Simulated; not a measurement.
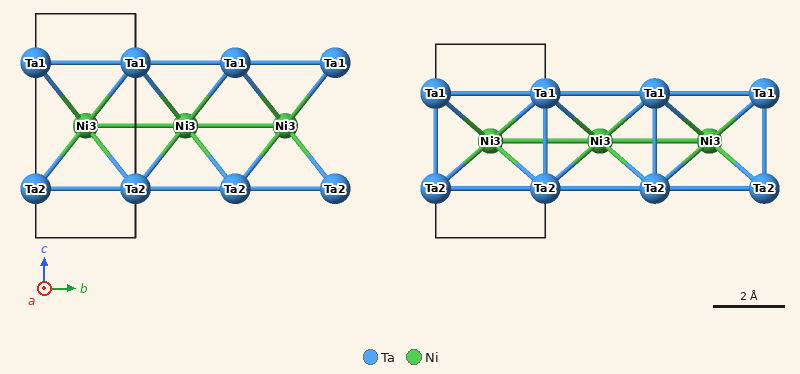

Two geometries of a crystal of Ta2Ni (a generated structure, set up in P4/mmm) (coarse preliminary run), drawn at one scale. One is the start of a relaxation, the other its converged end. The picture is a ball-and-stick view of the cell of the calculation, repeated 1 × 3 × 1 with one cell outlined, seen along the a axis.

Method: DFT PBE, scalar-relativistic, plane waves, PAW. (plane-wave cutoff 420 eV; k-point mesh 6 × 6 × 4; occupations gaussian; smearing width 0.1 eV; collinear spin; cell and atoms relaxed; force threshold 0.04 eV/Å; at most 70 steps)

Which one is relaxed?

Answer. The left one is the relaxed one. After 5 accepted moves (8 points after the start) the energy has fallen by 0.859 eV per cell of the calculation. The largest force component goes from 2.6 to 0.015 eV/Å. The pressure goes from 5.70 to 0.11 GPa. The line search rejected the trial step at point 4 of the run. The SCF was repeated twice at an unchanged geometry on a basis and grid sized afresh for the cell, which shifted the energy by 9.2 meV per cell of the calculation at most. The largest moves relative to the cell, 0.23 Å, are those of Ta1 and Ta2. Ta2 goes along −c. Ni stays in place. The drawn cell changes as follows: a = b 3.090 → 2.816 Å (−8.9 %), c 5.454 → 6.316 Å (+15.8 %); the volume changes by −3.8 %. Near-neighbour distances that change, for instance: Ta1–Ta2 2.680 → 3.556 Å, Ta1–Ta1 3.090 → 2.816 Å, Ni3–Ni3 3.090 → 2.816 Å, Ta1–Ni3 2.563 → 2.669 Å. Bonds break: Ta1–Ta2 (2.68 → 3.56 Å). The space group stays P4/mmm (No. 123). The program noted that the starting moments weren't kept. The run may lie on a higher electronic state than the lowest, so the end point isn't shown to be the ground-state structure.

Run time: the PBE cell relaxation behind this (3 atoms in its input) took 85 s of wall time on one thread of Intel Xeon at 2.7 GHz, with a peak memory of 0.42 GiB. The command was `dft run input.yaml --threads 1 --pin off --max-ram 2560MiB --backend cpu --events-out ev --progress --plain --runs-dir out`. The host was shared with other jobs. The program was a development build.
